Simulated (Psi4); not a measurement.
**Run report: C2H6Al, property calculation (part 1 of 2)**

- system: C2H6Al, multiplicity 2
- method: B3LYP/cc-pwCVTZ, UKS (Psi4 1.11)

The geometry comes from this level: PBE0-D4/def2-TZVP.

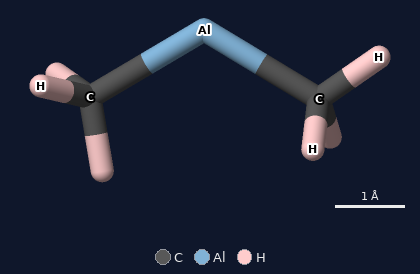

Fig. 1: The structure (stick view, seen on its broad side). Sticks mark near contacts. Bond lengths as drawn: Al–C 1.97 Å and C–H 1.09 to 1.10 Å.

Input file (run.py)
```python
import psi4

psi4.set_memory('1600 MB')
psi4.set_num_threads(1)
psi4.set_output_file('output.dat', False)

molecule = psi4.geometry("""
0 2
C     -0.810700     1.130600    -0.941500
Al     0.731000     0.705500     0.211900
C      0.877300    -1.111400     0.957800
H     -1.467800     0.264500    -1.069000
H     -0.481900     1.460900    -1.931900
H     -1.401500     1.950000    -0.519700
H      0.915300    -1.838200     0.137400
H     -0.021800    -1.337900     1.543500
H      1.748700    -1.270300     1.594400
symmetry c1
""")

options = {'reference': 'uks', 'puream': True, 'scf_type': 'df', 'dft_radial_points': 99, 'dft_spherical_points': 590, 'num_frozen_docc': 1, 'maxiter': 100}
psi4.set_options(options)

result, w = psi4.energy('b3lyp/cc-pwCVTZ', return_wfn=True)
psi4.oeprop(w, 'DIPOLE', 'QUADRUPOLE', 'MULLIKEN_CHARGES', 'LOWDIN_CHARGES')
print('E =', round(result, 9))
```

Run on 1 thread of Intel Xeon @ 2.90GHz (Ice Lake), 16 GiB of memory available, shared host.

Command:
```bash
python run.py
```

Output
```
Psi4 1.11 release

   => Loading Basis Set <=

    Name: CC-PWCVTZ
    Role: ORBITAL
    Keyword: BASIS

         ---------------------------------------------------------
                                   SCF
                              UKS Reference
                        1 Threads,   1525 MiB Core
         ---------------------------------------------------------

  ==> Geometry <==

    Molecular point group: c1
    Full point group: C1

    Geometry (in Angstrom), charge = 0, multiplicity = 2:

       Center              X                  Y                   Z               Mass
    ------------   -----------------  -----------------  -----------------  -----------------
         C           -1.158037921116     0.806396382704    -1.040849792725    12.000000000000
         AL           0.383662078884     0.381296382704     0.112550207275    26.981538530000
         C            0.529962078884    -1.435603617296     0.858450207275    12.000000000000
         H           -1.815137921116    -0.059703617296    -1.168349792725     1.007825032230
         H           -0.829237921116     1.136696382704    -2.031249792725     1.007825032230
         H           -1.748837921116     1.625796382704    -0.619049792725     1.007825032230
         H            0.567962078884    -2.162403617296     0.038050207275     1.007825032230
         H           -0.369137921116    -1.662103617296     1.444150207275     1.007825032230
         H            1.401362078884    -1.594503617296     1.495050207275     1.007825032230

  Running in c1 symmetry.

  Rotational constants: A =      0.79352  B =      0.17238  C =      0.14944 [cm^-1]
  Rotational constants: A =  23789.08604  B =   5167.87197  C =   4480.17148 [MHz]
  Nuclear repulsion =   88.857473522467515

  Charge       = 0
  Multiplicity = 2
  Electrons    = 31
  Nalpha       = 16
  Nbeta        = 15

  ==> Algorithm <==

  SCF Algorithm Type is DF.
  DIIS enabled.
  MOM disabled.
  Fractional occupation disabled.
  Guess Type is SAD.
  Energy threshold   = 1.00e-06
  Density threshold  = 1.00e-06
  Integral threshold = 1.00e-12

  ==> Primary Basis <==

  Basis Set: CC-PWCVTZ
    Blend: CC-PWCVTZ
    Number of shells: 85
    Number of basis functions: 229
    Number of Cartesian functions: 257
    Spherical Harmonics?: true
    Max angular momentum: 3

  ==> DFT Potential <==

   => LibXC <=

    Version 7.1.2

   => Composite Functional: B3LYP <=

    B3LYP Hyb-GGA Exchange-Correlation Functional

    Deriv               =              1
    GGA                 =           TRUE
    Meta                =          FALSE

    Exchange Hybrid     =           TRUE
    MP2 Hybrid          =          FALSE

   => Exchange Functionals <=

    0.0800   Slater exchange
    0.7200         Becke 88

   => Exact (HF) Exchange <=

    0.2000               HF

   => Correlation Functionals <=

    0.1900   Vosko, Wilk & Nusair (VWN5_RPA)
    0.8100   Lee, Yang & Parr

   => LibXC Density Thresholds  <==

    XC_HYB_GGA_XC_B3LYP:  1.00E-15

   => Molecular Quadrature <=

    Radial Scheme          =       TREUTLER
    Pruning Scheme         =           NONE
    Nuclear Scheme         =       TREUTLER

    Blocking Scheme        =         OCTREE
    BS radius alpha        =              1
    Pruning alpha          =              1
    Radial Points          =             99
    Spherical Points       =            590
    Total Points           =         500412
    Total Blocks           =           3523
    Max Points             =            256
    Max Functions          =            219
    Weights Tolerance      =       1.00E-15

   => Loading Basis Set <=

    Name: (CC-PWCVTZ AUX)
    Role: JKFIT
    Keyword: DF_BASIS_SCF

  ==> Integral Setup <==

  DFHelper Memory: AOs need 0.178 GiB; user supplied 0.178 GiB.
  SCF_SUBTYPE=INCORE selected. In-core MEM_DF algorithm will be used.
  Using in-core AOs.

  ==> MemDFJK: Density-Fitted J/K Matrices <==

    J tasked:                   Yes
    K tasked:                   Yes
    wK tasked:                   No
    Memory [MiB]:               182
    Algorithm:                 Core
    Schwarz Cutoff:           1E-12
    Mask sparsity (%):       7.7192
    Fitting Condition:        1E-10

   => Auxiliary Basis Set <=

  Basis Set: (CC-PWCVTZ AUX)
    Blend: CC-PVTZ-JKFIT
    Number of shells: 147
    Number of basis functions: 459
    Number of Cartesian functions: 547
    Spherical Harmonics?: true
    Max angular momentum: 4

  Cached 33.4% of DFT collocation blocks in 0.730 [GiB].

  Minimum eigenvalue in the overlap matrix is 8.6626987438E-04.
  Reciprocal condition number of the overlap matrix is 1.2121852224E-04.
    Using symmetric orthogonalization.

  ==> Pre-Iterations <==

  SCF Guess: Superposition of Atomic Densities via on-the-fly atomic UHF (no occupation information).

   -------------------------
    Irrep   Nso     Nmo
   -------------------------
     A        229     229
   -------------------------
    Total     229     229
   -------------------------

  ==> Iterations <==

                           Total Energy        Delta E     RMS |[F,P]|

   @DF-UKS iter SAD:  -321.47844196781307   -3.21478e+02   0.00000e+00
   @DF-UKS iter   1:  -321.63009481629240   -1.51653e-01   5.09964e-03 DIIS/ADIIS
   @DF-UKS iter   2:  -321.03478373987178    5.95311e-01   6.04037e-03 DIIS/ADIIS
   @DF-UKS iter   3:  -322.28141544934005   -1.24663e+00   5.76285e-04 DIIS/ADIIS
   @DF-UKS iter   4:  -322.29059327248166   -9.17782e-03   1.72627e-04 DIIS/ADIIS
   @DF-UKS iter   5:  -322.29122626786096   -6.32995e-04   2.81045e-05 DIIS
   @DF-UKS iter   6:  -322.29124406894857   -1.78011e-05   1.85292e-05 DIIS
   @DF-UKS iter   7:  -322.29125337765487   -9.30871e-06   5.21827e-06 DIIS
   @DF-UKS iter   8:  -322.29125426861259   -8.90958e-07   8.37146e-07 DIIS
  Energy and wave function converged.

  ==> Post-Iterations <==

   Electrons on quadrature grid:
      Nalpha   =   15.9999995225 ; deviation = -4.775e-07
      Nbeta    =   14.9999995137 ; deviation = -4.863e-07
      Ntotal   =   30.9999990363 ; deviation = -9.637e-07

   @Spin Contamination Metric:   1.543921175E-03
   @S^2 Expected:                7.500000000E-01
   @S^2 Observed:                7.515439212E-01
   @S   Expected:                5.000000000E-01
   @S   Observed:                5.000000000E-01

    Orbital Energies [Eh]
    ---------------------

    Alpha Occupied:

       1A    -56.009058     2A    -10.142456     3A    -10.141741
       4A     -4.117454     5A     -2.673303     6A     -2.670236
       7A     -2.665060     8A     -0.681936     9A     -0.671986
      10A     -0.400213    11A     -0.396019    12A     -0.389195
      13A     -0.388842    14A     -0.368851    15A     -0.279841
      16A     -0.173463

    Alpha Virtual:

      17A     -0.049247    18A      0.026118    19A      0.034545
      20A      0.089944    21A      0.096621    22A      0.101217
      23A      0.102670    24A      0.117436    25A      0.121109
      26A      0.146900    27A      0.173775    28A      0.180046
      29A      0.187687    30A      0.218327    31A      0.228862
      32A      0.229880    33A      0.300221    34A      0.307513
      35A      0.309466    36A      0.318763    37A      0.330232
      38A      0.346389    39A      0.399529    40A      0.454369
      41A      0.456279    42A      0.464420    43A      0.467226
      44A      0.489819    45A      0.502285    46A      0.510645
      47A      0.609040    48A      0.623080    49A      0.645502
      50A      0.650082    51A      0.664492    52A      0.687270
      53A      0.691741    54A      0.695539    55A      0.720478
      56A      0.749045    57A      0.773565    58A      0.780802
      59A      0.837258    60A      0.878616    61A      0.885726
      62A      0.903227    63A      0.943927    64A      0.963560
      65A      1.004647    66A      1.008025    67A      1.030282
      68A      1.048793    69A      1.062517    70A      1.073130
      71A      1.092455    72A      1.110059    73A      1.151746
      74A      1.162259    75A      1.203629    76A      1.217416
      77A      1.235438    78A      1.247910    79A      1.288969
      80A      1.325675    81A      1.333887    82A      1.344434
      83A      1.368225    84A      1.384106    85A      1.395511
      86A      1.400619    87A      1.430525    88A      1.442173
      89A      1.481762    90A      1.799111    91A      1.977164
      92A      2.023991    93A      2.202960    94A      2.221826
      95A      2.269124    96A      2.272495    97A      2.293540
      98A      2.312924    99A      2.496877   100A      2.524806
     101A      2.536346   102A      2.566465   103A      2.570644
     104A      2.600106   105A      2.741780   106A      2.752066
     107A      2.796807   108A      2.812794   109A      2.814090
     110A      2.826045   111A      2.850177   112A      2.893397
     113A      2.917732   114A      2.957370   115A      2.973290
     116A      2.987019   117A      2.993809   118A      3.002835
     119A      3.028318   120A      3.048122   121A      3.074012
     122A      3.107800   123A      3.113557   124A      3.127492
     125A      3.146518   126A      3.256549   127A      3.323705
     128A      3.324656   129A      3.328355   130A      3.409604
     131A      3.412158   132A      3.413803   133A      3.431737
     134A      3.441558   135A      3.479747   136A      3.519140
     137A      3.568748   138A      3.595466   139A      3.609709
     140A      3.671583   141A      3.691790   142A      3.759154
     143A      3.768661   144A      3.795103   145A      3.799220
     146A      3.843462   147A      3.868478   148A      3.940754
     149A      3.965343   150A      3.973524   151A      3.986489
     152A      4.053573   153A      4.068671   154A      4.085257
     155A      4.103781   156A      4.108299   157A      4.146307
     158A      4.235585   159A      4.243732   160A      4.596920
     161A      4.598079   162A      4.605308   163A      4.629131
     164A      4.676809   165A      4.739944   166A      4.762843
     167A      4.782092   168A      4.852037   169A      4.864007
     170A      4.910467   171A      4.931952   172A      4.946268
     173A      5.037969   174A      5.042713   175A      5.059203
     176A      5.060145   177A      5.066064   178A      5.066516
     179A      5.112073   180A      5.123123   181A      5.249261
     182A      5.285482   183A      5.287797   184A      5.303264
     185A      5.308261   186A      5.677861   187A      5.746713
     188A      5.776463   189A      5.786028   190A      5.804673
     191A      5.806199   192A      7.520026   193A      7.742848
     194A      7.922808   195A     10.620301   196A     10.657181
     197A     10.866977   198A     10.897218   199A     10.904541
     200A     10.938588   201A     12.632765   202A     12.636921
     203A     12.688055   204A     12.697516   205A     12.700374
     206A     12.917793   207A     12.955671   208A     14.504371
```

Timing: the Psi4 run behind this (9 atoms in its input) took 55 s of wall time on one thread of Intel Xeon Platinum 8375C (Ice Lake). The machine was shared with other jobs.
